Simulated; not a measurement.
# Gaps and decay in SnS2/ZnCl2 stacks, part 5 of 5

Wanted: band edges and complex bands along the stacking of SnS2/ZnCl2. The crystals are SnS2 1T layers and ZnCl2 1T layers, on a common net of side 3.68 Å (+0.0 % and +2.2 % against typed lattice constants near PBE's). Layer spacings come from each crystal relaxed along the normal on that net, and the joins take the mean spacing. The stacks are then relaxed. The first steps treat the bulk crystals alone.

PBE+D3(BJ) DFT, plane waves, PAW files (the session's first sound run).

So far, gap on path (eV): step 3 (band edges, strain 0, crystal SnS2 1T layers) 1.19; step 5 (the bulk crystal and its band edges, strain 0.0222, crystal ZnCl2 1T layers) 3.86; step 7 (band edges of the superlattice, atomic layers of each crystal 6×6) 1.53; step 10 (band edges of the superlattice, atomic layers of each crystal 12×12) 1.36.

### Step 11. Minibands and complex bands along the stacking, atomic layers of each crystal 12×12

This step: PBE DFT, plane waves, PAW files; complex bands by layer matching along the plane's normal.

The whole cell is now the period, so open channels are minibands and Im kz is the decay through the stack.

Input file input.yaml:

```yaml
crystal:
  lattice:
    - [3.68, 0.0, 0.0]
    - [-1.84, 3.1869734859, 0.0]
    - [0.0, 0.0, 45.9756172756]
  atoms:
    - { symbol: S, position: [0.3333333333, 0.6666666667, 0.0006775116] }
    - { symbol: Sn, position: [0.0, 0.0, 0.0327421158] }
    - { symbol: S, position: [0.6666666667, 0.3333333333, 0.0648164729] }
    - { symbol: S, position: [0.3333333333, 0.6666666667, 0.1258103168] }
    - { symbol: Sn, position: [0.0, 0.0, 0.1578609722] }
    - { symbol: S, position: [0.6666666667, 0.3333333333, 0.1899080034] }
    - { symbol: S, position: [0.3333333333, 0.6666666667, 0.2521652004] }
    - { symbol: Sn, position: [0.0, 0.0, 0.2842122317] }
    - { symbol: S, position: [0.6666666667, 0.3333333333, 0.3162628871] }
    - { symbol: S, position: [0.3333333333, 0.6666666667, 0.3772567309] }
    - { symbol: Sn, position: [0.0, 0.0, 0.409331088] }
    - { symbol: S, position: [0.6666666667, 0.3333333333, 0.4413956923] }
    - { symbol: Cl, position: [0.3333333333, 0.6666666667, 0.5070588685] }
    - { symbol: Zn, position: [0.0, 0.0, 0.5357638803] }
    - { symbol: Cl, position: [0.6666666667, 0.3333333333, 0.5645060881] }
    - { symbol: Cl, position: [0.3333333333, 0.6666666667, 0.6304724179] }
    - { symbol: Zn, position: [0.0, 0.0, 0.6592158804] }
    - { symbol: Cl, position: [0.6666666667, 0.3333333333, 0.6879615081] }
    - { symbol: Cl, position: [0.3333333333, 0.6666666667, 0.7541116958] }
    - { symbol: Zn, position: [0.0, 0.0, 0.7828573234] }
    - { symbol: Cl, position: [0.6666666667, 0.3333333333, 0.8116007859] }
    - { symbol: Cl, position: [0.3333333333, 0.6666666667, 0.8775671157] }
    - { symbol: Zn, position: [0.0, 0.0, 0.9063093236] }
    - { symbol: Cl, position: [0.6666666667, 0.3333333333, 0.9350143354] }
kpoints:
  mp_grid: { grid: [8, 8, 2] }
scf:
  occupations: { method: fixed }
  max_iter: 120
hamiltonian:
  xc: pbe
output:
  eigenvalues: true
  transmission:
    leads: [[0, 0]]
    kpoints: [[0.0, 0.0], [-0.4609, 0.0]]
    e_range: [-1.5, 2.86]
    de: 0.06
```

Command:

```console
$ dft run input.yaml --threads 4 --pin off --max-ram 8192MiB --backend cpu --events-out ev --progress --plain --runs-dir out
```

Numbers of over 12 decimals in the logs are rounded to 6 here.

The program printed:

```text
[...]
Crystal: 24 atoms, lattice volume = 539.205 Å³
Basis set: ecut = 420 eV, 10545 PW (Γ)
Bands: 128, of which v1, the nominal top of the filled ones, is band 104 counted from 1 (103 counted from 0)
Symmetry: 12 space group operations
[...]
k-points: 20 of 128
[...]
SCF iter   1: F=—  HF=-53242.615029 eV  |F-HF|=—  |Δ(HF+E_count)|=         —  Δρ=1.19e-3  dr2=1.82e-2  ethr=1.77e-3  ⟨swp⟩=4.6  Hψ=9083  notcnv=0  defer=408
[...]
SCF iter   9: F=-53242.611011 eV  HF=-53242.611011 eV  |F-HF|=6.25e-9  |Δ(HF+E_count)|=   1.05e-8  Δρ=1.28e-6  dr2=1.17e-8  ethr=4.81e-11  ⟨swp⟩=13.2  Hψ=12793  notcnv=0
SCF 1 converged in 9 iterations: F = -53242.611011 eV  dr2 = 1.17e-8
[...]
transmission: 57 of 114 steps passed
transmission: 114 of 114 steps passed
SCF converged after 9 iterations
Free energy (F): -53242.611011 eV
[...]
Internal energy: -53242.611011 eV  (E = F + TS)
E sigma→0 (E₀):  -53242.611011 eV
Fermi energy:    5.258512 eV
[...]
--- Band table (eV; the first three rows and the last of 20) ---
  k-point 0: bands = [... 100 lower, 4.9560, 4.9875, 4.9875, 5.1867, 7.1273, 7.4401, 7.7857, 7.9710, ... 20 higher]
  k-point 1: bands = [... 100 lower, 4.9560, 4.9875, 4.9875, 5.1863, 7.1283, 7.4356, 7.8161, 7.9135, ... 20 higher]
  k-point 2: bands = [... 100 lower, 4.9845, 5.0618, 5.1068, 5.2517, 7.8346, 7.9144, 8.0241, 8.1260, ... 20 higher]
  k-point 19: bands = [... 100 lower, 4.5699, 4.7003, 4.8473, 4.9539, 7.2895, 7.5056, 7.7984, 8.0107, ... 20 higher]
--- Transmission ---
  basis      : 109 plane waves across, 57 finite elements along
  points     : 2, as listed
[...]
channels       : 0.000000e0 a spin
[...]
slowest decay  : 0.2214 /Å at (0.0000, 0.0000)
```

Run time: 97 s. Hardware: 4 threads of Intel Xeon 6975P-C (Granite Rapids), shared host; peak memory 2.3 GiB.

Numbers from this step:

- decay constant at the filling level, zone centre: 0.2214 Å⁻¹
- decay constant at the filling level, slowest listed point: 0.2214 Å⁻¹

Lower lead, k parallel (0, 0); values up to 0.392 1/Å, a degenerate pair printed once or twice; energies at which all values exceed this have no row. Im kz of the slowest decaying states against energy, zero at the highest filled level on the SCF mesh:

| energy (eV) | decay 1 (Å⁻¹) | decay 2 (Å⁻¹) |
| --- | --- | --- |
| -1.500 | 0.0123 | - |
| -1.020 | 0.0822 | - |
| -0.480 | 0.111 | - |
| 0.000 | 0.147 | - |
| 0.480 | 0.212 | - |
| 1.020 | 0.221 | - |
| 1.500 | 0.193 | - |
| 1.980 | 0.114 | - |
| 2.520 | 0.0233 | - |

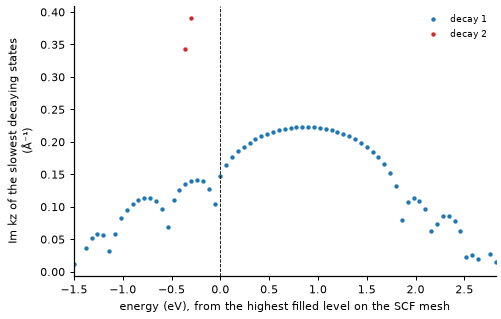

Im kz of the slowest decaying states, plotted against energy.

Lower lead, k parallel (-0.4609, 0); values up to 0.392 1/Å, a degenerate pair printed once or twice; energies at which all values exceed this have no row. Im kz of the slowest decaying states against energy, zero at the highest filled level on the SCF mesh:

| energy (eV) | decay 1 (Å⁻¹) | decay 2 (Å⁻¹) | decay 3 (Å⁻¹) |
| --- | --- | --- | --- |
| -1.5000 | 0.122 | 0.137 | 0.223 |
| -1.2600 | 0.207 | 0.236 | 0.308 |
| -1.0200 | 0.219 | 0.220 | 0.344 |
| -0.7800 | 0.141 | 0.226 | 0.327 |
| -0.4800 | 0.234 | 0.287 | 0.293 |
| -0.2400 | 0.286 | 0.317 | 0.356 |
| 0.0000 | 0.313 | 0.330 | - |
| 0.2400 | 0.330 | 0.337 | - |
| 0.4800 | 0.336 | 0.339 | - |
| 0.7200 | 0.329 | 0.341 | - |
| 1.0200 | 0.307 | 0.335 | - |
| 1.2600 | 0.264 | 0.320 | - |
| 1.5000 | 0.197 | 0.270 | - |
| 1.7400 | 0.270 | 0.295 | - |
| 1.9800 | 0.313 | 0.315 | - |
| 2.2200 | 0.318 | 0.331 | - |
| 2.5200 | 0.311 | 0.339 | - |
| 2.7600 | 0.293 | 0.338 | - |

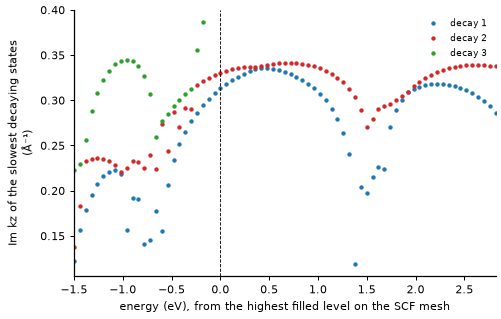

Im kz of the slowest decaying states against energy.

At the listed wavevectors the last open channel is at -1.44 eV and the next at +2.70 eV on the grid, wider than the gap, since narrow bands can fall between grid energies. At +0.72 eV, the grid energy nearest the filling level (the middle of the gap on the SCF mesh), the slowest state at the listed wavevectors decays with κ = 0.221 Å⁻¹, its amplitude falling by e over 4.5 Å.

### Step 12. Relaxing the interfaces, stack SnS2 3 / ZnCl2 9, atomic layers of each crystal 3×9

This step: PBE+D3(BJ) DFT, plane waves, PAW files.

System of this step: SnS2 (3) / ZnCl2 (9). The cell holds 12 atoms: 2 S, 1 Sn, 6 Cl and 3 Zn. Its edges and angles: a = 3.680 Å, b = 3.680 Å, c = 22.898 Å, α = 90.0°, β = 90.0°, γ = 120.0°. Regions: 0: SnS2, 3 atoms (2 S and 1 Sn); 1: ZnCl2, 9 atoms (6 Cl and 3 Zn). The structure's axis is c.

The stack is relaxed at a fixed cell, since the spacings at the joins were only estimated. The total length stays as laid.

Input file input.yaml:

```yaml
crystal:
  lattice:
    - [3.68, 0.0, 0.0]
    - [-1.84, 3.1869734859, 0.0]
    - [0.0, 0.0, 22.8980003265]
  atoms:
    - { symbol: S, position: [0.3333333333, 0.6666666667, 0.0] }
    - { symbol: Sn, position: [0.0, 0.0, 0.0643946948] }
    - { symbol: S, position: [0.6666666667, 0.3333333333, 0.1287893895] }
    - { symbol: Cl, position: [0.3333333333, 0.6666666667, 0.2576167392] }
    - { symbol: Zn, position: [0.0, 0.0, 0.3153752205] }
    - { symbol: Cl, position: [0.6666666667, 0.3333333333, 0.3731337018] }
    - { symbol: Cl, position: [0.3333333333, 0.6666666667, 0.5066362135] }
    - { symbol: Zn, position: [0.0, 0.0, 0.5643946948] }
    - { symbol: Cl, position: [0.6666666667, 0.3333333333, 0.6221531761] }
    - { symbol: Cl, position: [0.3333333333, 0.6666666667, 0.7556556878] }
    - { symbol: Zn, position: [0.0, 0.0, 0.8134141691] }
    - { symbol: Cl, position: [0.6666666667, 0.3333333333, 0.8711726504] }
kpoints:
  mp_grid: { grid: [8, 8, 2] }
scf:
  occupations: { method: fixed }
  max_iter: 120
hamiltonian:
  xc: pbe
  dispersion: d3bj
output:
  eigenvalues: false
  forces: true
relax:
  f_tol: 0.02
  max_steps: 40
```

The program printed:

```text
[...]
Crystal: 12 atoms, lattice volume = 268.549 Å³
Basis set: ecut = 420 eV, 5273 PW (Γ), exchange–correlation on 50×50×320 points (8 copies of the dense FFT grid, shifted against one another)
Bands: 64, of which v1, the nominal top of the filled ones, is band 52 counted from 1 (51 counted from 0)
Symmetry: 12 space group operations
[...]
k-points: 20 of 128
[...]
- { symbol: Cl, position: [0.333333, 0.666667, 0.259417] }
    - { symbol: Zn, position: [0, 0, 0.317035] }
    - { symbol: Cl, position: [0.666667, 0.333333, 0.374718] }
    - { symbol: Cl, position: [0.333333, 0.666667, 0.506707] }
    - { symbol: Zn, position: [0, 0, 0.564395] }
    - { symbol: Cl, position: [0.666667, 0.333333, 0.622082] }
    - { symbol: Cl, position: [0.333333, 0.666667, 0.754072] }
    - { symbol: Zn, position: [0, 0, 0.811755] }
    - { symbol: Cl, position: [0.666667, 0.333333, 0.869372] }
[...]
[key lines of the parts left out:]
SCF converged after 8 iterations
Free energy (F): -24276.105683 eV
Fermi energy:    4.389273 eV
```

Wall time 28 s (4 threads); peak memory 0.93 GiB; 39 s of CPU time.

Step by step:

| step | energy less that of the first step (eV) | largest force component (eV/Å) |
| --- | --- | --- |
| 1 | 0.0000 | 0.0348 |
| 2 | 0.0009 | 0.0605 |
| 3 | -0.0011 | 0.0018 |

Relaxation step 2 was tried and not accepted.

Forces are held to the 12 operations that the run works with; a distortion that breaks them can't arise in this run.

The atoms that moved most (Å):

| atom | dx | dy | dz | length |
| --- | --- | --- | --- | --- |
| Cl12 | 0.000 | 0.000 | -0.041 | 0.041 |
| Cl4 | 0.000 | 0.000 | 0.041 | 0.041 |
| Zn11 | 0.000 | 0.000 | -0.038 | 0.038 |
| Zn5 | 0.000 | 0.000 | 0.038 | 0.038 |
| Cl10 | 0.000 | 0.000 | -0.036 | 0.036 |
| Cl6 | 0.000 | 0.000 | 0.036 | 0.036 |

The largest force component on a free atom ends at 0.0018 eV/Å.

### Step 13. Band edges of the superlattice, atomic layers of each crystal 3×9

This step: PBE DFT, plane waves, PAW files.

Another period, with its own band edges.

Input file input.yaml:

```yaml
crystal:
  lattice:
    - [3.68, 0.0, 0.0]
    - [-1.84, 3.1869734859, 0.0]
    - [0.0, 0.0, 22.8980003265]
  atoms:
    - { symbol: S, position: [0.3333333333, 0.6666666667, 3.77184e-05] }
    - { symbol: Sn, position: [0.0, 0.0, 0.0643946948] }
    - { symbol: S, position: [0.6666666667, 0.3333333333, 0.1287516711] }
    - { symbol: Cl, position: [0.3333333333, 0.6666666667, 0.2594169201] }
    - { symbol: Zn, position: [0.0, 0.0, 0.3170347952] }
    - { symbol: Cl, position: [0.6666666667, 0.3333333333, 0.3747175743] }
    - { symbol: Cl, position: [0.3333333333, 0.6666666667, 0.5067074989] }
    - { symbol: Zn, position: [0.0, 0.0, 0.5643946948] }
    - { symbol: Cl, position: [0.6666666667, 0.3333333333, 0.6220818907] }
    - { symbol: Cl, position: [0.3333333333, 0.6666666667, 0.7540718153] }
    - { symbol: Zn, position: [0.0, 0.0, 0.8117545944] }
    - { symbol: Cl, position: [0.6666666667, 0.3333333333, 0.8693724695] }
kpoints:
  mp_grid: { grid: [8, 8, 2] }
  band_path: { path: [VBM, CBM], npoints: 24 }
scf:
  occupations: { method: fixed }
  max_iter: 120
hamiltonian:
  xc: pbe
output:
  eigenvalues: true
  write_potential: true
  write_density: true
  volumetric_format: npy
```

The program printed:

```text
[...]
Crystal: 12 atoms, lattice volume = 268.549 Å³
Basis set: ecut = 420 eV, 5273 PW (Γ)
Bands: 64, of which v1, the nominal top of the filled ones, is band 52 counted from 1 (51 counted from 0)
Symmetry: 12 space group operations
[...]
k-points: 20 of 128
[...]
--- Band table (eV; the first three rows and the last of 20) ---
  k-point 0: bands = [... 48 lower, 3.9137, 3.9346, 4.2901, 4.2901, 6.7653, 7.4113, 7.6677, 8.0386, ... 8 higher]
  k-point 1: bands = [... 48 lower, 3.9138, 3.9138, 4.2901, 4.2901, 6.7967, 7.3094, 7.7945, 7.9811, ... 8 higher]
  k-point 2: bands = [... 48 lower, 3.4895, 3.7317, 3.9891, 4.3891, 7.2921, 7.8050, 8.0213, 8.2001, ... 8 higher]
  k-point 19: bands = [... 48 lower, 3.0469, 3.1308, 3.7702, 3.9708, 7.0100, 8.3877, 8.5253, 8.6240, ... 8 higher]
[key lines of the parts left out:]
SCF converged after 8 iterations
Free energy (F): -24273.121570 eV
Fermi energy:    4.389130 eV
```

Run time: 64 s. Hardware: 4 threads; peak memory 0.86 GiB.

The electronic bands at the labelled points (eV, zero at the Fermi level (highest filled level under fixed occupations); v1 is the highest filled band, c1 the lowest empty one):

| point | v4 | v3 | v2 | v1 | c1 | c2 | c3 | c4 |
| --- | --- | --- | --- | --- | --- | --- | --- | --- |
| VBM | -1.00 | -0.80 | -0.39 | 0.00 | 2.95 | 3.53 | 3.70 | 3.86 |
| CBM | -1.32 | -1.25 | -0.47 | -0.24 | 1.66 | 3.42 | 3.43 | 3.53 |

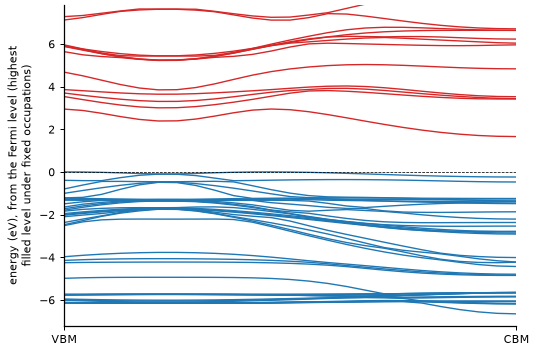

Electronic bands along the path; lines of filled and empty bands in two colours.

The searched edges give 1.66 eV, against 1.66 eV on the mesh.

### Step 14. Minibands and complex bands along the stacking, atomic layers of each crystal 3×9

This step: PBE DFT, plane waves, PAW files; complex bands by layer matching along the plane's normal.

The whole cell is now the period, so open channels are minibands and Im kz is the decay through the stack.

Changes to input.yaml since step 13:

```diff
@@ -20,3 +20,2 @@
   mp_grid: { grid: [8, 8, 2] }
-  band_path: { path: [VBM, CBM], npoints: 24 }
 scf:
@@ -28,4 +27,6 @@
   eigenvalues: true
-  write_potential: true
-  write_density: true
-  volumetric_format: npy
+  transmission:
+    leads: [[0, 0]]
+    kpoints: [[0.0, 0.0], [-0.5, 0.0]]
+    e_range: [-1.5, 3.16]
+    de: 0.07
```

The program printed:

```text
[...]
Crystal: 12 atoms, lattice volume = 268.549 Å³
Basis set: ecut = 420 eV, 5273 PW (Γ)
Bands: 64, of which v1, the nominal top of the filled ones, is band 52 counted from 1 (51 counted from 0)
Symmetry: 12 space group operations
[...]
k-points: 20 of 128
[...]
k-point 2: bands = [... 48 lower, 3.4895, 3.7317, 3.9891, 4.3891, 7.2921, 7.8050, 8.0213, 8.2001, ... 8 higher]
  k-point 19: bands = [... 48 lower, 3.0469, 3.1308, 3.7702, 3.9708, 7.0100, 8.3877, 8.5253, 8.6240, ... 8 higher]
--- Transmission ---
  basis      : 109 plane waves across, 30 finite elements along
  points     : 2, as listed
[...]
channels       : 0.000000e0 a spin
[...]
slowest decay  : 0.2674 /Å at (0.0000, 0.0000)
[key lines of the parts left out:]
SCF converged after 8 iterations
Free energy (F): -24273.121570 eV
Fermi energy:    4.389130 eV
```

The job ended after 32 s (4 threads; peak memory 0.85 GiB).

At the listed wavevectors the last open channel is at -1.29 eV and the next at +2.98 eV on the grid, wider than the gap, since narrow bands can fall between grid energies. At +0.81 eV, the grid energy nearest the filling level (the middle of the gap on the SCF mesh), the slowest state at the listed wavevectors decays with κ = 0.267 Å⁻¹, its amplitude falling by e over 3.7 Å.

### Step 15. Summary of results

- gap, 6+6 layers: 1.53 eV
- gap, 12+12 layers: 1.36 eV
- gap, 3+9 layers: 1.66 eV
- least decay at +0.78 eV, listed points, 6+6 layers: 0.221 Å⁻¹
- least decay at +0.72 eV, listed points, 12+12 layers: 0.221 Å⁻¹
- least decay at +0.81 eV, listed points, 3+9 layers: 0.267 Å⁻¹

**Reading.** The gap is smallest for 12+12 layers and largest for 3+9, a spread of 0.30 eV (1.36 to 1.66 eV). Both layers differ between these two. A semilocal functional narrows gaps.

[Logs are printed without paths, hosts, clocks, repeated set-up lines and the standing remarks that a program may print on its own settings, such as how far it seeks lower states.]

[Hosts, paths, dates, database ids (printed as entryN), source tags and the programs' standing remarks are cut or masked in the printed files.]
